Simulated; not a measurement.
# Is the response still linear at 0.4 V/Å? 2H-WSSe 3 layers, 2H (AA')

The dipole of a slab grows in proportion to a weak field along its normal. Does the weak-field slope carry to a strong field?

**Method.** Plane waves with PAW datasets (the program's set soft_2), PBE-D3(BJ); atoms held at their relaxed places, 18 Å of vacuum, dipole correction, cell area 8.96 Å², 18×18 k-points, smearing 0.02585 eV. Without field the slab has a gap of 0.36 eV.

| run | field (V/Å) | dipole (e·Å) |
| --- | --- | --- |
| run 1 | −0.10 | −0.18043 |
| run 2 | −0.05 | −0.14040 |
| run 3 | 0.00 | −0.10035 |
| run 4 | 0.05 | −0.06020 |
| run 5 | 0.10 | −0.01979 |
| run 6 | 0.40 | ? |

Q: Estimate the withheld value from the rows shown.

A least-squares line through the 5 rows shown has slope 0.802960 and intercept −0.100234; no row lies more than 0.00015 e·Å off it. A perfect conductor with that slope would be 180.95 × 0.80296 / 8.96 = 16.22 Å thick. At 0.40 it gives 0.802960 × 0.40 + (−0.100234) = 0.22095 e·Å, beyond the rows fitted. Rounding and scatter of the rows alone allow about ±0.00059 e·Å there.

The run itself gives 0.23692 e·Å: a miss of +0.01597 e·Å. That is 5.0 % of the induced dipole, a departure from the straight line; meanwhile the gap has gone from 0.36 eV to under 0.05 eV.

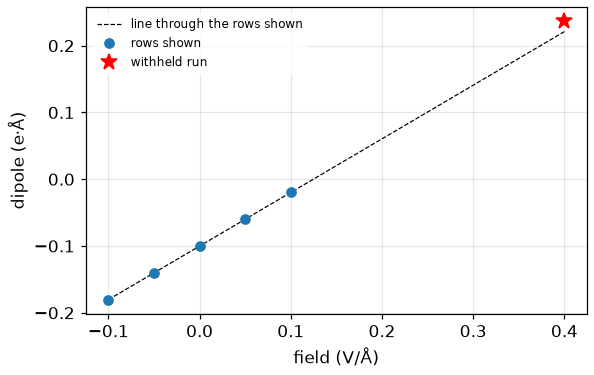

The fit and the withheld run.

**Limits.** Ions are held, so this is the electronic response. Of the series that stay linear within 1 %, this collection keeps about one in seven, and it keeps all that bend. With a small gap or none the response hangs on mesh and smearing, which were not varied here. Spin-orbit coupling is left out, which changes the bands of elements this heavy.

Measured cost of this study's runs, whether or not they are used above (PBE-D3(BJ), WSeS, 9 atoms, cutoff 420 eV), all on 4 threads of Intel Xeon at 2.50GHz (Skylake/Cascade Lake), shared host:

| run | k-mesh | runs | wall time |
| --- | --- | --- | --- |
| cell relaxation | 12×12×1 | 1 | 19 min |
| SCF, bands and DOS | 18×18×1 | 1 | 2.7 min |
| SCF and bands | 18×18×1 | 10 | 2.9 to 3.7 min each |
